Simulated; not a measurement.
AlHO···C2H6

The calculation's input:

```
crystal:
  periodic: [false, false, false]
  atoms:
    - {symbol: Al, position_ang: [0.048191, -0.917973, 1.808470]}
    - {symbol: C, position_ang: [-0.159230, 0.974122, -0.278498]}
    - {symbol: C, position_ang: [0.113263, -0.251532, -1.135622]}
    - {symbol: O, position_ang: [1.598780, -0.861354, 2.187436]}
    - {symbol: H, position_ang: [0.498487, 1.011096, 0.606285]}
    - {symbol: H, position_ang: [-1.501497, -1.135588, 1.694884]}
    - {symbol: H, position_ang: [-1.204498, 1.038916, 0.035736]}
    - {symbol: H, position_ang: [0.069413, 1.891023, -0.825688]}
    - {symbol: H, position_ang: [1.172149, -0.335677, -1.380494]}
    - {symbol: H, position_ang: [-0.461007, -0.217292, -2.063341]}
    - {symbol: H, position_ang: [-0.174053, -1.195941, -0.649268]}
basis:
  gaussian: {orbitals: def2-TZVPP}
hamiltonian: {xc: pbe0, dispersion: d4}
output: {orbitals: {seedname: orbitals}}
```

Command:

```sh
dft run in.yaml --threads 4 --pin off --events-out ev --progress --plain --max-ram 9574MiB
```

The product side of a reaction path; geometry: PBE0-D4/def2-TZVP.

The calculation used an electronic-structure code, RKS PBE0-D4/def2-TZVPP.

> Predict the electron density and electron localisation function between the atoms.

C–C (1.52 Å): ρ at the midpoint is about 1.7 e/Å³; the ELF peaks at about 0.95 between the atoms (a shared electron pair).
C–H (1.10 Å): ρ at the midpoint is about 1.9 e/Å³; the ELF climbs to about 1 towards the hydrogen, as it does in any bond to H (an ordinary covalent bond to hydrogen).

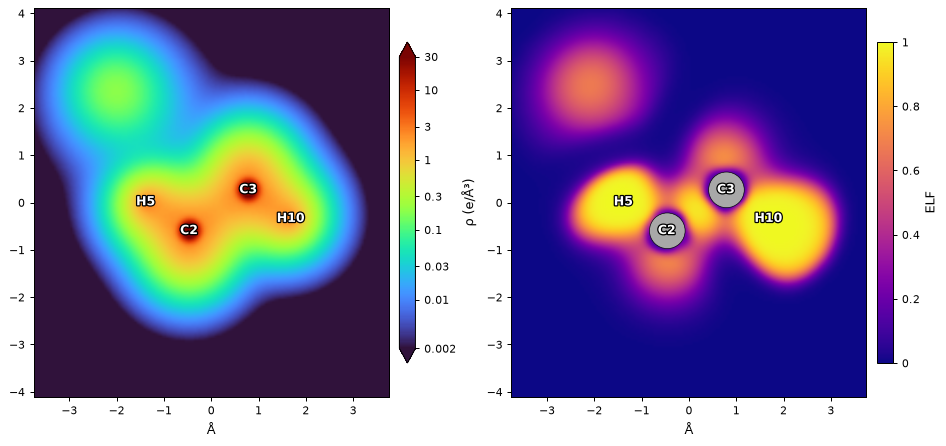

Computed electron density and electron localisation function on the plane of atoms C3, C2 and H5, in this order. Grey discs cover the atomic cores in the ELF map. 

Timing: the PBE0-D4/def2-TZVPP run behind this (11 atoms in its input) took 3 s of wall time on 4 threads of AMD EPYC. The host was shared, so the time is rough. The program was a development build.
